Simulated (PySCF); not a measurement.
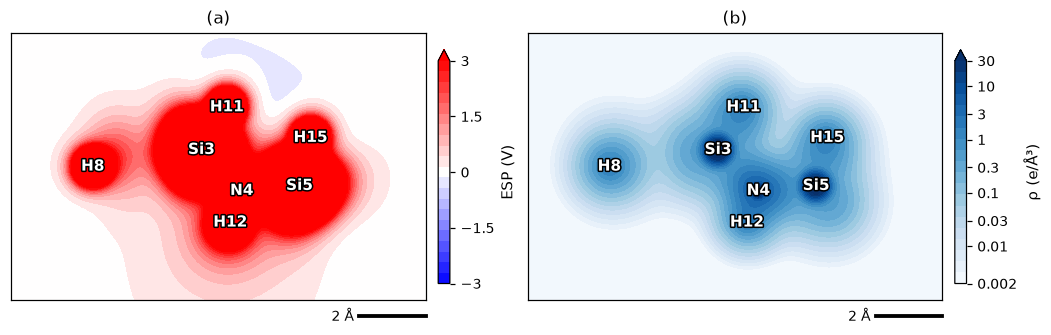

The picture shows: H10N2Si3. (a) electrostatic potential; (b) electron density on the plane of atoms Si3, N4 and H12.

Geometry: PBE0-D3(BJ)/def2-SVP.

Computed with PBE0/def2-SVPD, SCF density, gas phase in PySCF 2.14.0.

The calculation's input:

```
{"job": {"kind": "uv", "xc": "PBE0", "basis": "def2-SVPD", "ip": true, "dynamic": true}, "charge": 0, "multiplicity": 1}
Si     2.968625     0.443674     0.036843
N      1.407713    -0.299627     0.240846
Si    -0.129318     0.427770     0.599628
N     -1.325968     0.027233    -0.594919
Si    -2.896142    -0.697681    -0.395990
H      3.603790     0.018240    -1.250550
H      3.927296     0.096044     1.133310
H      2.764614     1.921319     0.024103
H      1.395015    -1.314893     0.168888
H      0.154918     1.891928     0.669384
H     -0.710088    -0.051407     1.889063
H     -1.086122     0.292576    -1.548058
H     -3.061948    -1.880030    -1.299584
H     -4.017306     0.246648    -0.702498
H     -3.010724    -1.139142     1.024250
```

Run with:

```sh
OMP_NUM_THREADS=1 python probes_run.py task.json out
```

Read the bonding off the picture.

Atoms in the plane: Si, N and H.
Si–N (1.74 Å): ρ at the midpoint is about 1.1 e/Å³.
N–H (1.02 Å): ρ at the midpoint is about 2.7 e/Å³.
Si–H (1.49 Å): ρ at the midpoint is about 0.77 e/Å³.
The potential has no marked negative region in this plane.

The TDDFT PBE0/def2-SVPD run behind this (15 atoms in its input) needed 2.4 min (wall time) on one thread of Arm Neoverse N1, with a peak memory of 0.9 GiB. The host was shared with other jobs.
